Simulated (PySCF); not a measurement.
**Spin–spin coupling calculation of Si3PH7ClF**

Si3PH7ClF, computed with wB97X-D/MINI indirect spin-spin coupling, non-relativistic, gas phase (PySCF 2.14.0).

The geometry comes from this level: GFN2-xTB. It belongs to a series of runs on one base structure; here: wB97X-D/MINI; grid level 3. Figures and captions count atoms from 1; the log counts them from 0 in places.

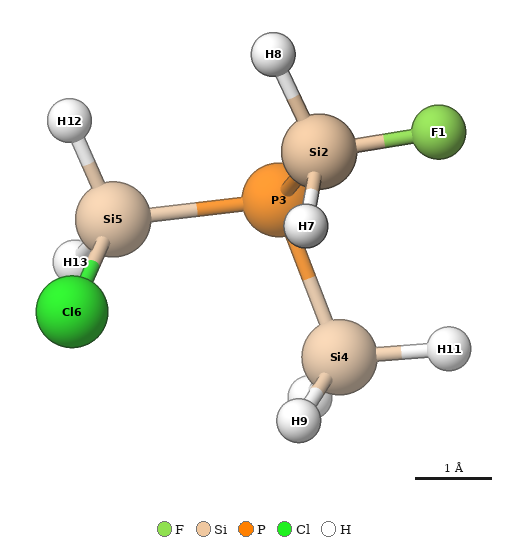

The input geometry (ball-and-stick view, seen at a tilt; atoms are numbered from 1 in the order of the input).

### Input file
```
{"job": {"kind": "j", "xc": "wB97X-D", "basis": "MINI", "grid": 3}, "charge": 0, "multiplicity": 1}
F      0.192419     2.891503    -1.107529
Si    -0.686660     1.794327    -0.329888
P      0.017380    -0.186006    -1.047325
Si     1.997606    -0.376533    -0.022450
Si    -1.333505    -1.532252     0.098570
Cl    -1.312562    -1.226373     2.091104
H     -0.447449     2.101139     1.073716
H     -2.059345     2.011818    -0.758731
H      1.889633    -0.247474     1.434063
H      2.495356    -1.706851    -0.371395
H      2.847126     0.680276    -0.563649
H     -2.697410    -1.297995    -0.364853
H     -0.906976    -2.905093    -0.149362
```

The first line tells a small driver script what to run in PySCF; the rest is the geometry in Å.

Command:
```bash
OMP_NUM_THREADS=1 python <driver script> task.json out
```

### Output
```
coarse grid: 13552 points
cycle   1  E = -1764.2805458585  dE = -3.408e-01  |g| = 3.959e-01  |ddm| = 5.062e+00
cycle   2  E = -1764.3532988263  dE = -7.275e-02  |g| = 2.538e-01  |ddm| = 1.752e+00
cycle   3  E = -1764.3774980981  dE = -2.420e-02  |g| = 2.811e-02  |ddm| = 6.098e-01
cycle   4  E = -1764.3779130014  dE = -4.149e-04  |g| = 7.121e-03  |ddm| = 8.731e-02
cycle   5  E = -1764.3779507573  dE = -3.776e-05  |g| = 2.585e-03  |ddm| = 3.168e-02
cycle   6  E = -1764.3779550173  dE = -4.260e-06  |g| = 4.894e-04  |ddm| = 9.747e-03
final grid: 178520 points
cycle   7  E = -1764.5155349617  dE = -3.536e-05  |g| = 1.910e-03  |ddm| = 2.462e-02
cycle   8  E = -1764.5155370988  dE = -2.137e-06  |g| = 7.426e-04  |ddm| = 7.778e-03
cycle   9  E = -1764.5155373847  dE = -2.859e-07  |g| = 2.233e-04  |ddm| = 2.453e-03
cycle  10  E = -1764.5155374197  dE = -3.495e-08  |g| = 6.431e-05  |ddm| = 8.410e-04
cycle  11  E = -1764.5155374227  dE = -3.052e-09  |g| = 1.034e-05  |ddm| = 2.823e-04
cycle  12  E = -1764.5155374228  dE = -1.032e-10  |g| = 3.326e-06  |ddm| = 5.568e-05
```

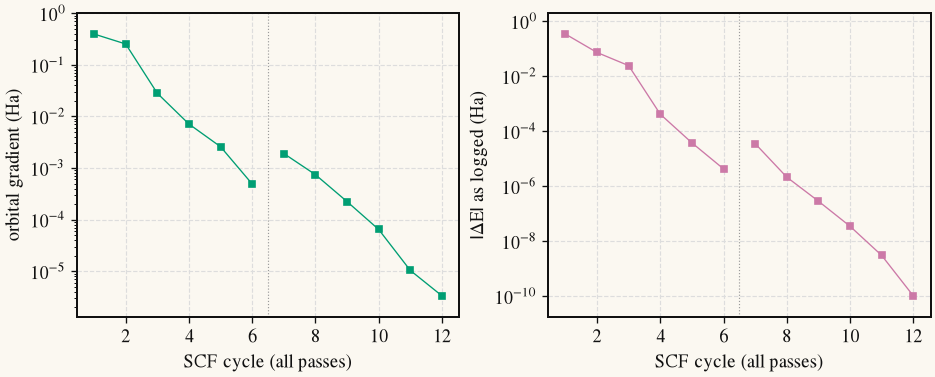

Convergence of the self-consistent field: orbital gradient and size of the energy change against the SCF cycle. The dotted line marks the change from a coarse to the final integration grid. The first 6 cycles use a coarse grid, the final grid takes over at cycle 7, and the field converges after 12 cycles in all.

```
converged SCF energy = -1764.5155374228

Indirect spin-spin couplings (Hz)
  i      j    bonds     total        FC       PSO       DSO        SD
  0 F    1 Si   1    426.491   344.775    81.964    -0.424     0.176
  0 F    2 P    2     56.649    30.589     4.582     0.021    21.457
  0 F    3 Si   3      1.160     1.409    -0.289    -0.011     0.052
  0 F    4 Si   3     -1.763    -1.466    -0.337     0.176    -0.135
  0 F    6 H    2     28.648    25.393     4.834    -0.541    -1.039
  0 F    7 H    2     27.727    24.045     5.448    -0.762    -1.004
  0 F    8 H    4      1.503     0.332     1.511    -0.243    -0.097
  0 F    9 H    4      1.212     1.266     0.853    -0.862    -0.045
  0 F   10 H    4      0.586    -0.113    -0.011     0.792    -0.082
  0 F   11 H    4      0.355    -0.537     1.735    -0.729    -0.114
  0 F   12 H    4     -0.675    -0.683     1.083    -1.027    -0.048
  1 Si   2 P    1     86.586    80.964    10.154    -0.153    -4.378
  1 Si   3 Si   2     -3.302    -3.350     0.112     0.009    -0.073
  1 Si   4 Si   2     -2.629    -2.749     0.146     0.020    -0.046
  1 Si   6 H    1   -118.145  -118.476     1.095    -0.567    -0.197
  1 Si   7 H    1   -119.691  -119.957     1.007    -0.546    -0.195
  1 Si   8 H    3     -1.135    -1.112     0.025    -0.081     0.033
  1 Si   9 H    3     -6.820    -7.046    -0.002     0.218     0.011
  1 Si  10 H    3     -0.260    -0.301     0.051    -0.039     0.028
  1 Si  11 H    3     -0.476    -0.400    -0.012    -0.092     0.028
  1 Si  12 H    3     -7.109    -7.306    -0.027     0.217     0.006
  2 P    3 Si   1     90.348    88.127     8.681    -0.119    -6.341
  2 P    4 Si   1    123.867   113.658    14.450    -0.149    -4.092
  2 P    6 H    2     -8.488    -7.047    -1.144    -0.169    -0.129
  2 P    7 H    2     28.728    29.431    -0.625    -0.060    -0.018
  2 P    8 H    2      1.301     2.099    -0.620    -0.105    -0.073
  2 P    9 H    2     20.882    20.870    -0.010    -0.007     0.029
  2 P   10 H    2     22.615    22.591     0.000    -0.019     0.042
  2 P   11 H    2     21.233    22.030    -0.725    -0.016    -0.055
  2 P   12 H    2     19.615    20.398    -0.716    -0.014    -0.052
  3 Si   4 Si   2     -3.112    -3.138     0.099     0.006    -0.079
  3 Si   6 H    3     -1.284    -1.273     0.031    -0.080     0.037
  3 Si   7 H    3     -5.722    -5.989     0.007     0.245     0.015
  3 Si   8 H    1   -107.736  -108.564     1.365    -0.375    -0.162
  3 Si   9 H    1   -112.681  -113.426     1.252    -0.347    -0.160
  3 Si  10 H    1   -114.997  -115.757     1.275    -0.355    -0.161
  3 Si  11 H    3     -5.492    -5.743     0.004     0.239     0.008
  3 Si  12 H    3     -0.184    -0.224     0.021    -0.022     0.041
  4 Si   6 H    3     -0.016    -0.093     0.061    -0.015     0.032
  4 Si   7 H    3      0.192     0.182     0.045    -0.074     0.038
  4 Si   8 H    3     -2.013    -2.064     0.079    -0.057     0.028
  4 Si   9 H    3     -0.186    -0.236     0.050    -0.037     0.037
  4 Si  10 H    3     -7.301    -7.539     0.023     0.214     0.001
  4 Si  11 H    1   -121.790  -122.313     1.224    -0.513    -0.188
  4 Si  12 H    1   -122.357  -122.868     1.214    -0.509    -0.193
  6 H    7 H    2      9.795    11.381     0.029    -1.615         -
  6 H    8 H    4      1.858     0.692    -0.124     1.290         -
  6 H    9 H    4     -1.130    -0.245     0.082    -0.968         -
  6 H   11 H    4     -0.368    -0.071     0.021    -0.318         -
  6 H   12 H    4     -0.931     0.047     0.090    -1.067         -
  7 H    8 H    4     -1.167    -0.290     0.075    -0.951         -
  7 H    9 H    4      1.840     2.943     0.114    -1.217         -
  7 H   10 H    4     -1.385    -0.346     0.093    -1.131         -
  7 H   11 H    4      0.970    -0.086    -0.111     1.167         -
  7 H   12 H    4     -1.259    -0.339     0.087    -1.007         -
  8 H    9 H    2     -0.928     0.473     0.076    -1.478         -
  8 H   10 H    2     -0.630     0.789     0.076    -1.494         -
  8 H   11 H    4     -1.421    -0.449     0.086    -1.058         -
  8 H   12 H    4     -0.187    -0.082     0.006    -0.112         -
  9 H   10 H    2     -3.999    -2.367     0.099    -1.731         -
  9 H   11 H    4     -1.258    -0.328     0.090    -1.019         -
  9 H   12 H    4      0.854     0.065    -0.087     0.876         -
 10 H   11 H    4      0.936     2.000     0.114    -1.178         -
 10 H   12 H    4     -1.207    -0.300     0.087    -0.994         -
 11 H   12 H    2      0.615     2.004     0.088    -1.477         -
```

### Results in brief

| quantity | value |
| --- | --- |
| outcome | converged |
| total energy | −1764.515537 hartree |
| HOMO | −10.61 eV |
| LUMO | 0.05 eV |
| dipole moment | 0.50 D |
| hardware | 1 CPU thread, shared host |
| wall time | 9.5 s |
| peak memory | 0.67 GiB |

### Notes

Settings chosen away from the usual ones: wB97X-D/MINI; grid level 3.

Hardware used: one thread of Arm Neoverse V2. The machine was shared with other jobs.
